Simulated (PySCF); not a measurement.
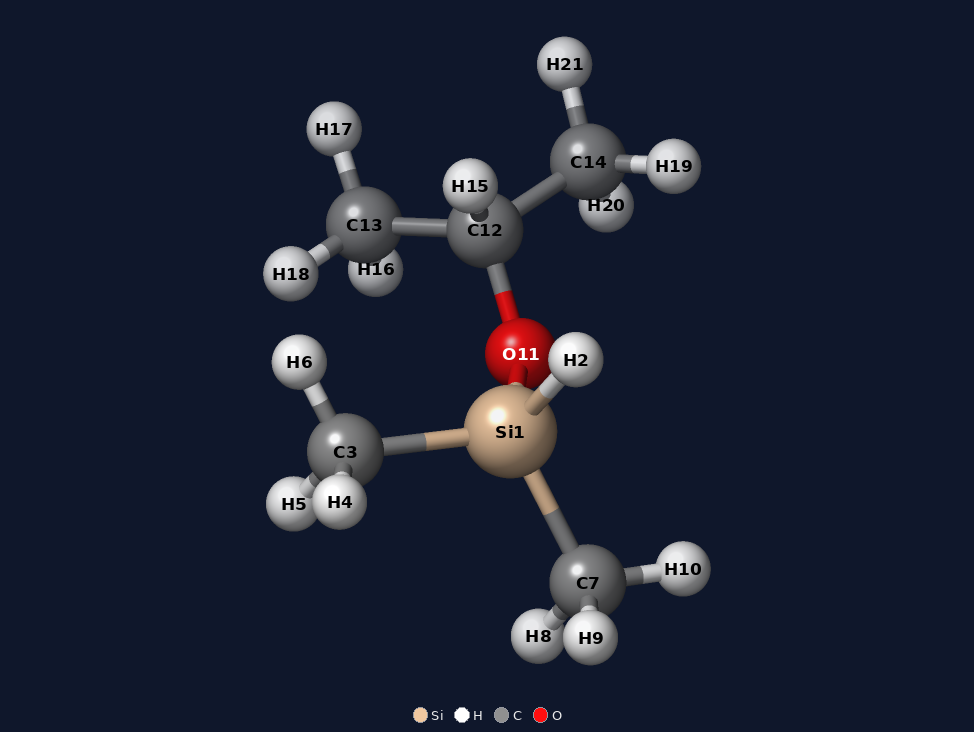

The geometry was computed by an optimisation with PBE0-D3(BJ)/def2-SVP. No frequency run is at hand to confirm it as a minimum. Electric field gradients from the ground-state density, B3LYP/pcJ-1 (PySCF 2.14.0), non-relativistic apart from any core potentials.

Give the largest field-gradient component, the quadrupole coupling constant and the asymmetry for 17O at O11 (Q = −25.6 mb).

```
atom  V_zz (a.u.)  e²qQ/h (MHz)     η
 O11        1.660         −9.99  0.45
```

Run time: the B3LYP/pcJ-1 indirect spin-spin coupling run behind this (21 atoms in its input) needed 62 s (wall time) on 2 threads of Intel Xeon Platinum 8581C, with a peak memory of 1.5 GiB. The host was shared with other jobs.
